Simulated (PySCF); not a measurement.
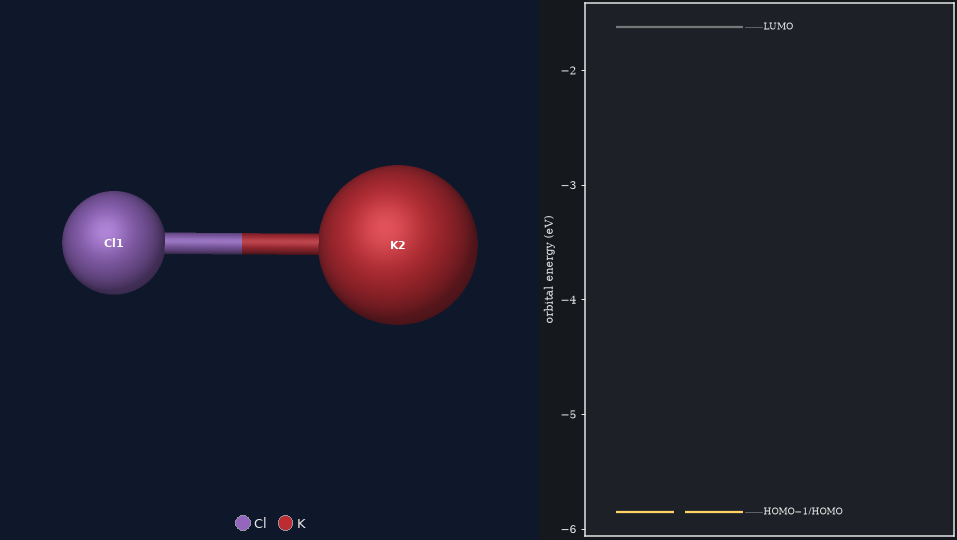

KCl (potassium chloride), singlet. Kohn-Sham orbital energies near the frontier, B3LYP/def2-SVPD, PySCF, at a PBE0-D3(BJ)/def2-SVP geometry (no frequency check), isolated molecule; empty levels in grey, levels within 0.03 eV side by side.

Q: Where do the frontier orbitals lie?

A: HOMO at −5.85 eV, LUMO at −1.62 eV, 4.23 eV apart.

Q: List the levels with the atoms that carry most of them (a dash for levels above zero or within 0.03 eV of another, where shares mean little).

A:
```
orbital  energy (eV)     Löwdin shares
   LUMO        −1.62  K2 94 %, Cl1 6 %
   HOMO        −5.85                 –
 HOMO−1        −5.85                 –
```

Cost: the TDDFT B3LYP/def2-SVPD run behind this (2 atoms in its input) needed 3 s (wall time) on one thread of Intel Xeon Platinum 8488C, with a peak memory of 0.28 GiB. The host was shared with other jobs, which can slow a run.
